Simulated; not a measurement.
# Single-point calculation, with input and output: Eu3H (part 1 of 3)

- system: Eu3H (slab, 4 atoms in the cell)
- method: DFT PBE, scalar-relativistic, plane waves, PAW, spin-polarised

It belongs to a series of runs on one base structure; here: H lifted by +3.00 A from its best place. Figures and captions count atoms from 1; the log counts them from 0 in places.

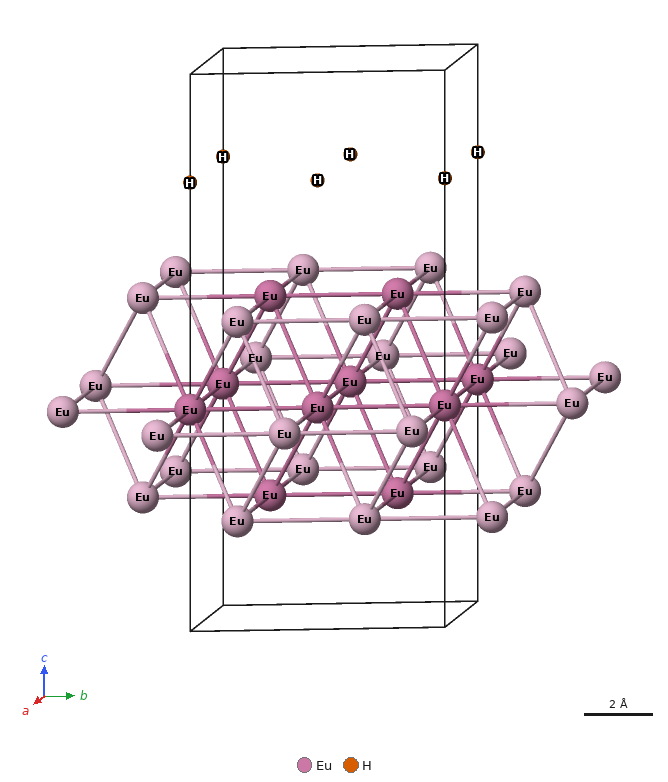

Figure 1. The input geometry (ball-and-stick view of the 1 × 2 repeat of the cell, with the vacuum cut short, seen slightly off an axis; neighbours outside the cell are drawn fainter).

Input file
```yaml
crystal:
  lattice:
    - [3.7975493932, 0.0, 0.0]
    - [-1.2658497977, 3.5803639037, 0.0]
    - [0.0, 0.0, 25.2013721908]
  atoms:
    - { symbol: Eu, position: [0.5, 0.5, 0.3372832216], spin: 7.76 }
    - { symbol: Eu, position: [0.0, 0.0, 0.4575091009], spin: 7.72 }
    - { symbol: Eu, position: [0.5, 0.5, 0.5778110832], spin: 7.76 }
    - { symbol: H, position: [1.0, 1.0, 0.7315725518], spin: 1.0 }
basis:
  ecutwfc: 420
kpoints:
  mp_grid: { grid: [8, 8, 1] }
hamiltonian:
  xc: pbe
scf:
  occupations: { method: gaussian, width: 0.1 }
  lower_state_search: "off"
output:
  forces: true
  eigenvalues: true
  populations: true
  write_density: true
  write_potential: true
  elf: true
  volumetric_format: npy
magnetization:
  spin_polarized: true
efield:
  axis: 3
  dipole_correction: true
  ramp_width: 0.04
```

Run on 4 threads of Arm Neoverse V2, 24 GiB of memory available, shared host.

Launched with:
```bash
dft run input.yaml --threads 4 --pin off --max-ram 10240MiB --backend cpu --events-out ev --progress --plain --runs-dir out
```

Output
```
Eu: projections on atomic orbitals take those of the free atom [Kr 4d10] 4f7 5s2 5p6 5d0 6s2, of charge +0.00 (hamiltonian.pseudopotentials.projection_atoms); the dataset's partial waves leave at most 1.0e-3 of an orbital's norm unspanned inside its sphere
Engine: dft, aarch64-unknown-linux-gnu
Pseudopotentials: kind: paw
Pseudopotential: Eu, paw, valence charge 17, recommended cutoff 420 eV (normal), Eu.paw
Pseudopotential: H, paw, valence charge 1, recommended cutoff 420 eV (normal), H.paw
Functional definition: PBE
  parameter kappa = 0.804
  parameter beta = 0.06672455060314922
  exchange = pbe_x(kappa = kappa, mu = beta*pi^2/3)
  correlation = pbe_c(beta = beta)
Crystal: 4 atoms, lattice volume = 342.653 Å³
Basis set: ecut = 420 eV, 6697 PW (Γ), exchange–correlation on 54×54×360 points (8 copies of the dense FFT grid, shifted against one another)
Bands: 46, of which v1, the nominal top of the filled ones, is band 26 counted from 1 (25 counted from 0)
Symmetry: 4 space group operations
k-points: 21 of 64
Non-local potential: Eu, projectors of the file, l = 0: 3, l = 1: 2, l = 2: 2, l = 3: 3
Non-local potential: H, projectors of the file, l = 0: 2, l = 1: 1
PAW form: soft (Blöchl's): semilocal exchange-correlation on the pseudo side does not see the compensation charge
PAW one-centre angular grid: Eu, 590 points (default); XC on 64 Gauss nodes
PAW one-centre angular grid: H, 110 points (default); XC on 64 Gauss nodes
Starting moments: Σ|m| = 24.24 μB on 4 of 4 sites
Initial wavefunctions: pseudopotential atomic-orbital guess
Functional: x = pbe(κ = 0.804, μ = 0.2195149727645171), c = pbe(β = 0.06672455060314922)
```

Time and hardware: the PBE single point behind this (4 atoms in its input) took 56 s of wall time on 4 threads of Arm Neoverse V2. The machine was shared, so the time is rough. The program was a development build.
